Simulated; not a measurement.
A series of calculations on SiHCl₂F

### Relaxation

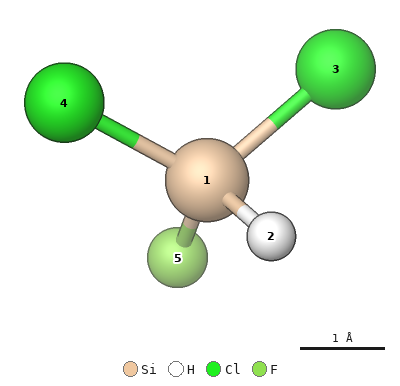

Starting structure of SiHCl$_{2}$F. A ball-and-stick model, seen at a tilt.

The run was meant to prepare an end point of a later path (reaction) calculation, from a guessed geometry; whether the relaxed structure still is that end point isn't judged here.

Theory: RKS PBE0-D4/cc-pVDZ.

Input file:
```yaml
crystal:
  periodic: [false, false, false]
  atoms:
    - { symbol: Si, position_ang: [0.113448, 0.03503, 0.21699] }
    - { symbol: H, position_ang: [0.13909, -0.006966, 1.670687] }
    - { symbol: Cl, position_ang: [2.195983, 0.034476, 0.067006] }
    - { symbol: Cl, position_ang: [-0.750265, 1.669207, -0.645419] }
    - { symbol: F, position_ang: [-0.523256, -1.291047, -0.477664] }
basis:
  gaussian: { orbitals: cc-pVDZ }
hamiltonian:
  xc: pbe0
  dispersion: d4
relax:
  f_tol: 0.03
  max_steps: 50
```

Run as
```bash
dft run input.yaml --threads 1 --pin off --max-ram 2048MiB --backend cpu --events-out ev --progress --plain --runs-dir out
```

Predict the outcome.

After 4 geometry steps the energy has fallen by 4.85 kcal/mol. The largest force component goes from 1.3 to 0.028 eV/Å. H2 moves most after the best rigid fit: 0.22 Å. By element the largest moves are H 0.22 Å, Cl 0.17 Å, F 0.09 Å, Si 0.09 Å. Near-neighbour distances that change, for instance: Si1–Cl3 2.088 → 2.050 Å, Si1–H2 1.455 → 1.479 Å, Si1–Cl4 2.040 → 2.049 Å, Si1–F5 1.627 → 1.631 Å. Bond angles that change, for instance: H2–Si1–Cl3 93.1° → 110.8°, H2–Si1–Cl4 116.9° → 110.8°, H2–Si1–F5 114.2° → 109.3°.

History of the run:

```csv
step,"E − E(0), kcal/mol","largest force component, eV/Å"
0,0.00,1.2562
1,-4.37,0.5014
2,-4.81,0.1580
3,-4.85,0.0341
4,-4.85,0.0279
```

Final geometry:

```xyz
5

Si    0.1872    0.0326    0.2611
H    -0.0807   -0.0016    1.7151
Cl    2.2034    0.0375   -0.1077
Cl   -0.6881    1.6722   -0.6025
F    -0.4468   -1.3000   -0.4343
```

The end point in the same view:

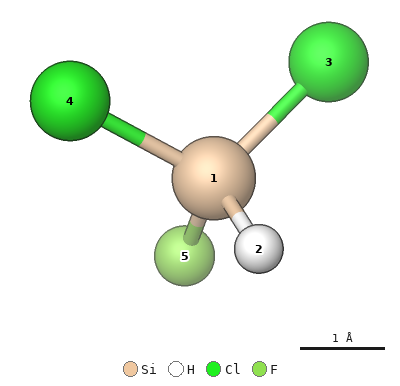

### Relaxation

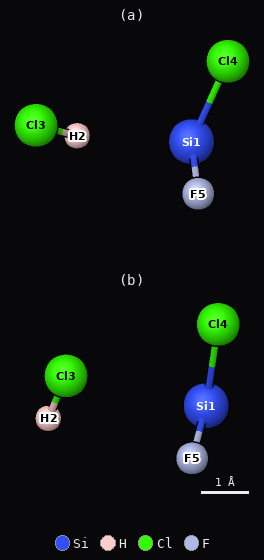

The structure of SiHCl2F before (top) and after (bottom) a relaxation, at one scale.

The picture is a ball-and-stick view, seen at a tilt.

The run was meant to prepare an end point of a later path (reaction) calculation, from a guessed geometry; whether the relaxed structure still is that end point isn't judged here.

Computed with RKS PBE0-D4/cc-pVDZ.

Input
```yaml
crystal:
  periodic: [false, false, false]
  atoms:
    - { symbol: Si, position_ang: [-0.771184, 0.013157, 0.186159] }
    - { symbol: H, position_ang: [1.412026, -0.01834, 1.711662] }
    - { symbol: Cl, position_ang: [2.478331, -0.021096, 0.908823] }
    - { symbol: Cl, position_ang: [-1.109574, 1.676655, -1.052345] }
    - { symbol: F, position_ang: [-0.834599, -1.209676, -0.922699] }
basis:
  gaussian: { orbitals: cc-pVDZ }
hamiltonian:
  xc: pbe0
  dispersion: d4
relax:
  f_tol: 0.03
  max_steps: 50
```

Launched with:
```bash
dft run input.yaml --threads 1 --pin off --max-ram 2048MiB --backend cpu --events-out ev --progress --plain --runs-dir out
```

**What changed between the two?**

H2 moves most after the best rigid fit: 0.72 Å. Largest moves by element: H 0.72 Å, Cl 0.71 Å, Si 0.32 Å, F 0.17 Å. Some distances before and after: Si1–Cl3 3.329 → 3.050 Å, H2–Cl3 1.335 → 1.295 Å, Si1–Cl4 2.101 → 2.120 Å. Over 19 accepted moves (26 points after the start) the energy falls by 0.118 eV. Largest force component: 0.91 eV/Å at the start, 0.029 eV/Å at the end. The line search rejected the trial steps at points 2, 9, 14, 15, 19, 21, 25 of the run, counted from 0. The forces were under the threshold at step 12 (counted from 0), but the run went on from there.

Limits of the set-up: the start holds two separate molecules, 2.7 Å apart at their closest, whose relative position is a soft coordinate.

### Path

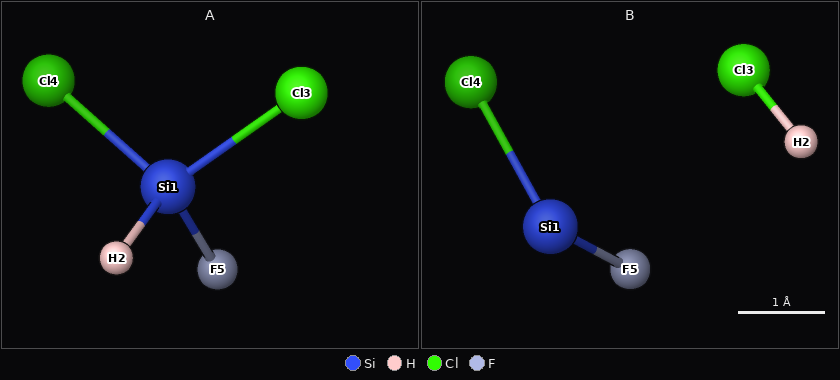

The two relaxed end points of a path for SiHCl$_{2}$F. A ball-and-stick model, seen at a tilt.

Theory: RKS PBE0-D4/cc-pVDZ.

Settings: 7 movable images; climbing image; force threshold 0.05 eV/Å; iteration limit 60.

Start:
```xyz
5

Si    0.1872    0.0326    0.2610
H    -0.0810   -0.0016    1.7151
Cl    2.2034    0.0370   -0.1074
Cl   -0.6876    1.6725   -0.6026
F    -0.4470   -1.2998   -0.4345
```

End:
```xyz
5

Si   -1.0743    0.2053    0.0729
H     1.7675   -0.4923    1.9946
Cl    1.8477    0.2609    0.9446
Cl   -0.5916    1.6493   -1.4020
F    -0.7743   -1.1824   -0.7785
```

### Predict the minimum-energy path and its barrier.

The highest point, image 3, lies 2.86 eV above the start and 0.68 eV above the end; the end is at +2.18 eV relative to the start. Breaking: Si1–Cl3 (2.05 → 2.49 at the top → 3.05 Å), Si1–H2 (1.48 → 1.63 at the top → 3.50 Å). Forming: H2–Cl3 (2.92 → 1.61 at the top → 1.29 Å). The band converged in 11 iterations, with a climbing image at the top. At the top, the vibrational analysis gives one imaginary mode (953i cm⁻¹), as a transition state must have.

Energies of the converged images:

```
image  path (Å)  E (eV)
    0      0.00   0.000
    1      0.45   0.383
    2      0.91   1.800
    3      1.36   2.859
    4      1.77   2.475
    5      2.17   2.297
    6      2.57   2.214
    7      2.97   2.184
    8      3.38   2.179
```

The geometry at the top of the path:

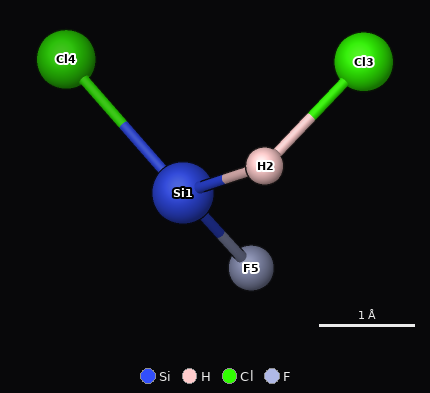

Wall time of the runs: PBE0-D4/cc-pVDZ relaxation (2 runs, 5 atoms), 19 to 82 s each; PBE0-D4/cc-pVDZ vibrational analysis, 63 s; PBE0-D4/cc-pVDZ path search (5 atoms), 4.1 min. They ran on one thread of Arm Neoverse V1. This isn't a like-for-like benchmark. The hosts were shared, so the times are rough. The program was a development build.
